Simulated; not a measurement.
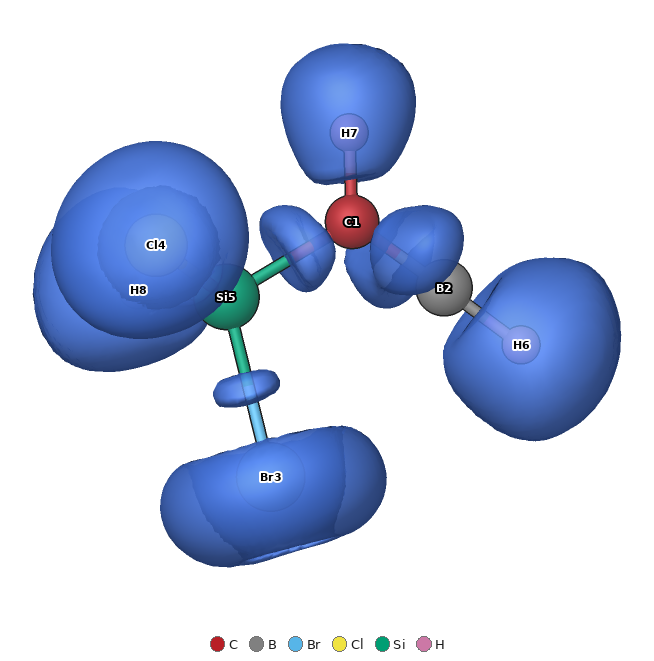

The picture shows: CH3BBrClSi. Isosurface of the ELF at 0.8 (blue), seen at an oblique angle. Core shells and regions of very low density are left out.

Geometry: B3LYP/6-31G*.

Level of theory: isolated molecule in a Gaussian basis; Kohn-Sham density functional theory, functional PBE0.

| atom | x (Å) | y (Å) | z (Å) |
| --- | --- | --- | --- |
| C | -0.3068 | -0.4131 | 1.1102 |
| B | -1.3927 | 0.2211 | 1.6891 |
| Br | -2.6702 | -0.3180 | -1.1982 |
| Cl | 0.7862 | -0.1441 | -1.9375 |
| Si | -0.5853 | -0.9645 | -0.6066 |
| H | -2.3239 | 0.7525 | 2.1655 |
| H | 0.6551 | -0.6039 | 1.5819 |
| H | -0.5231 | -2.4240 | -0.8294 |

Question: Describe the localisation domains.

Answer: The ELF exceeds this value in one region between bonded Br–Si atoms (shared pairs), one region between bonded B–C atoms (shared pairs), one region between bonded C–Si atoms (shared pairs), three regions around hydrogen nuclei, one region on Cl in which the atom's valence shell and bonds are merged and one ring or bowl of non-bonding electrons around Br. Along the contacts the grid gives the following. C–B (1.38 Å): the ELF peaks at about 0.90 between the atoms (localised, covalent bonding). C–Si (1.82 Å): the ELF peaks at about 0.95 between the atoms (localised, covalent bonding).

Run time: the run behind this (8 atoms in its input) took 12 s of wall time on 2 threads of Arm Neoverse V2. Launch command: `dft run input.yaml --threads 2 --pin off --max-ram 4350MiB --events-out events.jsonl --progress --plain --runs-dir runs`. The host was shared, so the time is rough. The program was a development build.
